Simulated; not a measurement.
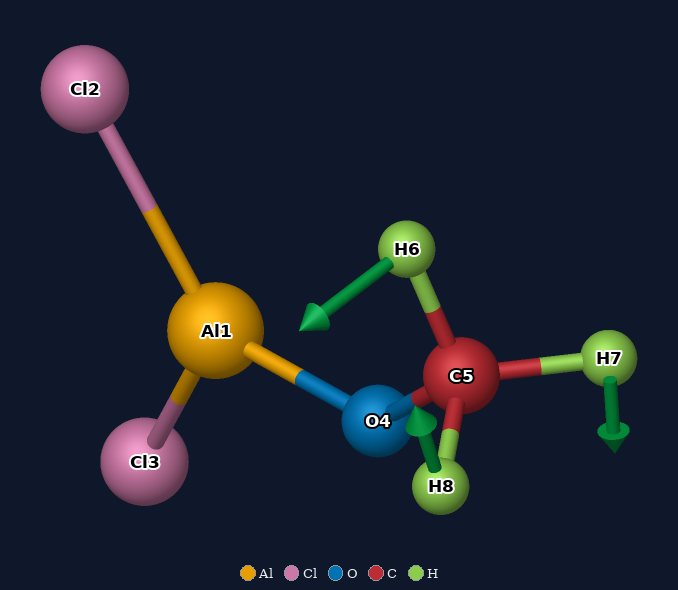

The arrows show one normal mode. Harmonic vibrations computed with RKS PBE0-D4/def2-TZVP at a stationary point of the same level.

What kind of motion is it?

Mostly H–C–H bending.

Estimate its harmonic wavenumber.

1495 cm⁻¹; it is mode 14 of 18 counted from the lowest.

The PBE0-D4/def2-TZVP vibrational analysis behind this (8 atoms in its input) took 27 s (wall time) on one NVIDIA H100 GPU, with 4 threads of AMD EPYC 7R13. The host and GPU were shared with other jobs. The program was a development build.
